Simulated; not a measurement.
```yaml
crystal:
  lattice:
    - [5.65743, 0.00000, 0.00000]
    - [0.00000, 5.65743, 0.00000]
    - [0.00000, 0.00000, 10.82897]
  atoms:
    - { symbol: Al, position: [0.00000, 0.50000, 0.00000] }
    - { symbol: Al, position: [0.50000, 0.00000, 0.50000] }
    - { symbol: Al, position: [0.50000, 0.00000, 0.00000] }
    - { symbol: Al, position: [0.00000, 0.50000, 0.50000] }
    - { symbol: Mo, position: [0.00000, 0.00000, 0.00000] }
    - { symbol: Mo, position: [0.50000, 0.50000, 0.50000] }
    - { symbol: As, position: [0.73641, 0.26359, 0.36122] }
    - { symbol: As, position: [0.23641, 0.76359, 0.86122] }
    - { symbol: As, position: [0.23641, 0.23641, 0.13878] }
    - { symbol: As, position: [0.73641, 0.73641, 0.63878] }
    - { symbol: As, position: [0.26359, 0.73641, 0.36122] }
    - { symbol: As, position: [0.76359, 0.23641, 0.86122] }
    - { symbol: As, position: [0.26359, 0.26359, 0.63878] }
    - { symbol: As, position: [0.76359, 0.76359, 0.13878] }
```

Space group I-42m; a cell that goes back to a database of computed crystals (as listed there, or changed since), not necessarily the ambient phase; started from the Li2WS4-121 prototype, which need not be the ambient phase; computed without spin polarisation.

Level of theory: DFT, r2SCAN+rVV10, plane waves, PAW.

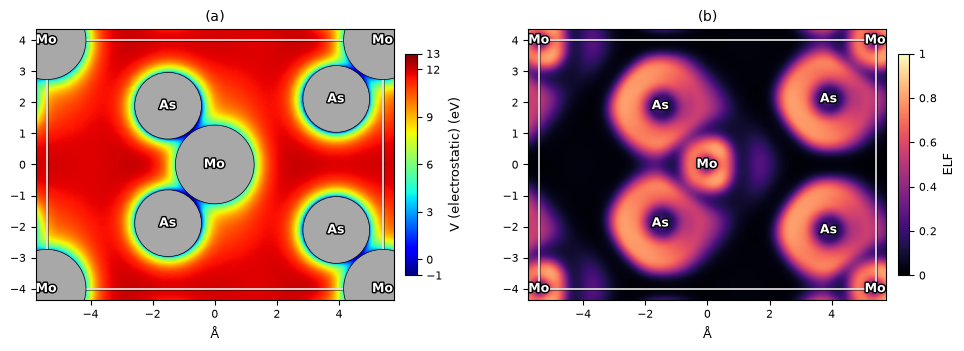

Al$_{2}$MoAs$_{4}$. (a) electrostatic potential energy of an electron; (b) electron localisation function on the (110) plane of the conventional cell. Grey discs cover the atomic cores in the potential map.

What does the map show?

The section cuts through Mo and As sites.
Mo–As (2.42 Å): the ELF is about 0.50 at the midpoint.
The features right at Mo lie inside the PAW spheres, where the map follows smoothed inner orbitals and isn't to be read closely.
Outside the cores the potential energy rises away from the atoms and is highest about 2.2 Å from the nearest atoms; its zero is arbitrary.

The r2SCAN+rVV10 single point behind this (7 atoms in its input) took 45 s (wall time) on 4 threads of Arm Neoverse V1, with a peak memory of 1.5 GiB. Launch command: `dft run input.yaml --threads 4 --pin off --max-ram 4608MiB --backend cpu --events-out ev --progress --plain --runs-dir out`. The host was shared with other jobs. The program was a development build.
